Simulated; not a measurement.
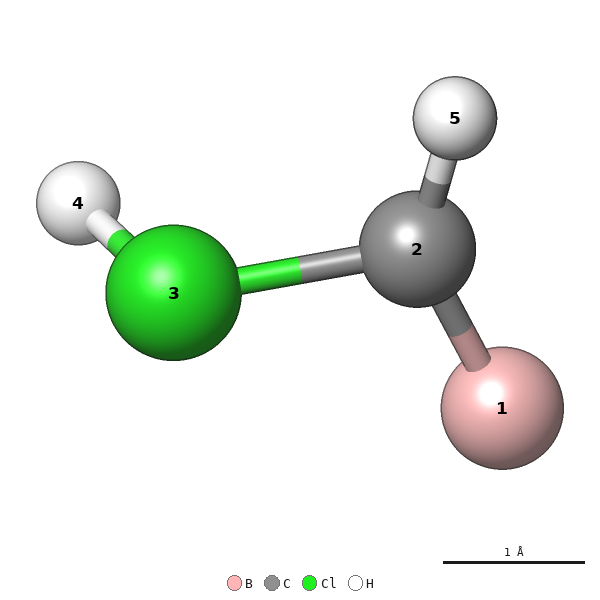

Orthographic view with a scale bar. The computed structure is the end point of a PBE-D4/def2-SVP optimisation. No frequency run is at hand to confirm it as a minimum.

Give an XYZ file in the frame of the picture: x to the right, y up, z towards the viewer, origin at the mean of the atomic positions.

```xyz
5
CH2BCl
B    1.26  -1.09  -0.54
C    0.65   0.04   0.24
Cl  -1.08  -0.27   0.28
H   -1.75   0.36  -0.74
H    0.92   0.97   0.77
```

Run time: the run behind this (5 atoms in its input) took 7.5 s of wall time on 2 threads of Arm Neoverse V2. The host was shared, so the time is rough. The program was a development build.
